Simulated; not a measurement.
```xyz
8

H    -1.6247    0.2111   -0.9526
Ge    1.4210   -0.3354   -0.1630
N    -1.9723    0.1963    0.0040
H     1.2056   -0.4478    1.3607
H     1.3698    1.1424   -0.6041
H     2.7709   -0.9699   -0.5636
H    -1.4587    0.9083    0.5197
H    -1.7115   -0.7049    0.3989
```

The calculation used UKS PBE0/def2-SVP.

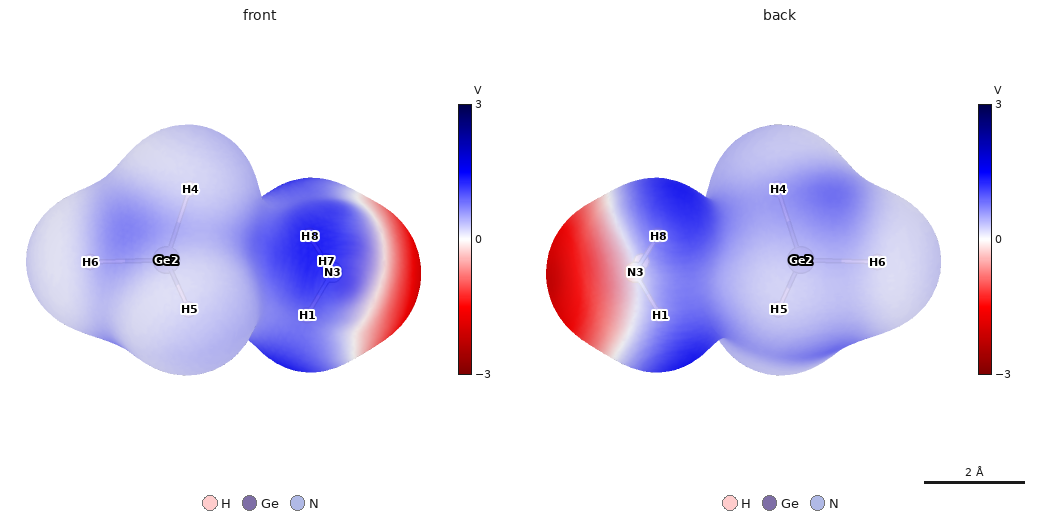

NH$_{3}$···GeH$_{3}$ (doublet). The molecular electrostatic potential painted on the density surface at 0.002 e/bohr³, seen from the front and from behind; the colour scale runs from red (negative) to blue (positive).

Q: Where is the surface potential most negative and most positive?

A: The most negative region (about −2.0 V, or −46 kcal/mol for a unit charge) lies over N3, the most positive (about +1.4 V, or +32 kcal/mol for a unit charge) over H1, H7 and H8. N3 is a likely acceptor of a hydrogen bond.

Cost: the PBE0/def2-SVP relaxation behind this (8 atoms in its input) needed 12 s on 2 threads of AMD EPYC 9R45 (Zen 5), with a peak memory of 0.21 GiB. The host was shared, and the program was a development build.
